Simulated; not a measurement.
# K₃BiO₃: what the fields show

Input file:

```
crystal:
  lattice:
    - [3.8459156071, 2.220440411, 3.1255221975]
    - [-3.8459156071, 2.220440411, 3.1255221975]
    - [0.0, -4.440880822, 3.1255221974]
  atoms:
    - { symbol: K, position: [0.9859930373, 0.4887635752, 0.4887635752] }
    - { symbol: K, position: [0.4887635752, 0.4887635752, 0.9859930373] }
    - { symbol: K, position: [0.4887635752, 0.9859930373, 0.4887635752] }
    - { symbol: Bi, position: [0.9660750047, 0.9660750047, 0.9660750047] }
    - { symbol: O, position: [0.989463783, 0.989463783, 0.5765772416] }
    - { symbol: O, position: [0.989463783, 0.5765772416, 0.989463783] }
    - { symbol: O, position: [0.5765772416, 0.989463783, 0.989463783] }
basis:
  ecutwfc: 420
kpoints:
  mp_grid: { grid: [6, 6, 6] }
  band_path:
    path:
      - [[0.0, 0.0, 0.0], [0.5, 0.0, 0.0], [0.5, -0.5, 0.5], [0.49689602, -0.50310398, 0.49689602]]
      - [[0.49689602, 0.49689602, 0.49689602], [0.0, 0.0, 0.0], [0.5, -0.5, 0.0]]
    npoints: 14
hamiltonian:
  xc: pbe
scf:
  occupations: { method: gaussian, width: 0.02 }
  n_extra_bands: 17
output:
  forces: true
  stress: true
  eigenvalues: true
  populations: true
  dos: { projected: true, de: 0.02, nscf_kmesh: { grid: [9, 9, 9] } }
  bader: true
  write_density: true
  write_potential: true
  elf: true
  volumetric_format: npy
```

Run with:

```sh
dft run input.yaml --threads 1 --pin off --max-ram 2560MiB --backend cpu --events-out ev --progress --plain --runs-dir out
```

Below, planes, directions and counts refer to the conventional cell (a = 7.69 Å, b = 7.69 Å, c = 9.38 Å, α = 90.00°, β = 90.00°, γ = 120.00°).

Space group R3m; a generated structure, not necessarily the stable one.

Method: DFT PBE, scalar-relativistic, plane waves, PAW.

In a PAW calculation such maps are meaningful between the atoms, not at the nuclei.

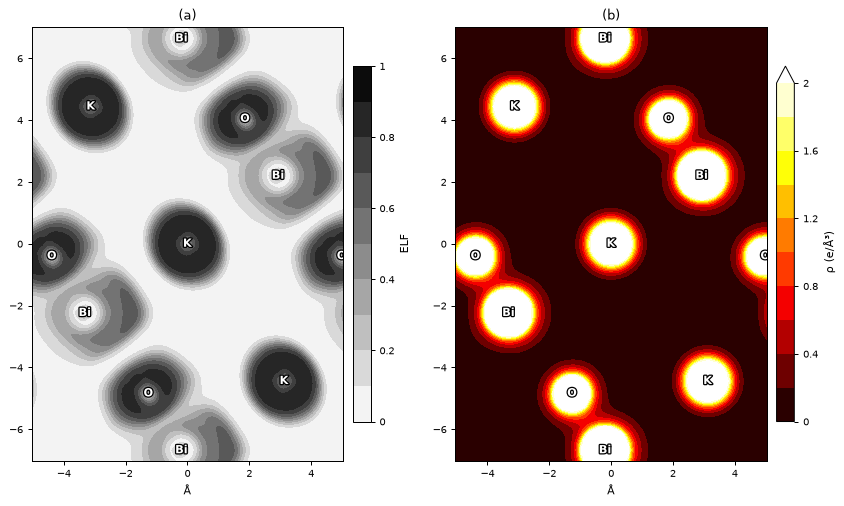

Figure 1. (a) electron localisation function; (b) valence pseudo-density on the (110) plane of the conventional cell.

What do the fields say about this system?

Answer. The plane passes through K, Bi and O nuclei.
Bi–O (2.12 Å): ρ at the midpoint is about 0.7 e/Å³; the ELF peaks at about 0.75 in the valence shell of O, 0.6 Å from its nucleus, and drops to about 0.25 between the two atoms (no localised pair shows between them).
The density dies away to nearly zero in the voids.
The features right at K lie inside the PAW spheres, where the map follows smoothed inner orbitals and isn't to be read closely.

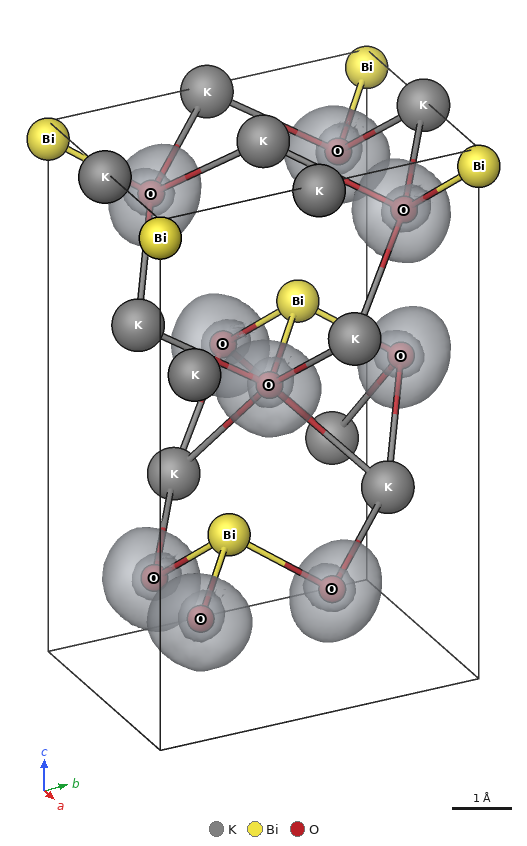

Figure 2. Isosurface of the electron localisation function at 0.75 (grey), seen slightly off an axis. Only the valence region is drawn (cores and ρ < 0.01 e/Å³ removed). Sticks mark near contacts.

What do the ELF domains correspond to?

Answer. At this value the surface marks out nine regions wrapped around O (the valence shell of each), counted in one cell of 21 atoms. Regions shared between cells count once. Profiles from the grid: K–O (2.75 Å): the ELF is about 0.05 at the midpoint (a closed-shell, largely ionic contact).

Does the calculation make it a metal, or give it a gap?

Answer. It is gapped, with a Kohn–Sham gap of 0.89 eV on the k-point mesh, an upper bound to the gap of this method.

What Bader charges does the calculation give?

Answer. Electrons move from K and Bi towards O. Bader charges: K +0.80, Bi +1.50 and O −1.30 e.

Cost: the PBE single point behind this (7 atoms in its input) took 2.5 min (wall time) on one thread of Intel Xeon Platinum 8259CL (Skylake/Cascade Lake), with a peak memory of 0.7 GiB. The host was shared with other jobs. The program was a development build.
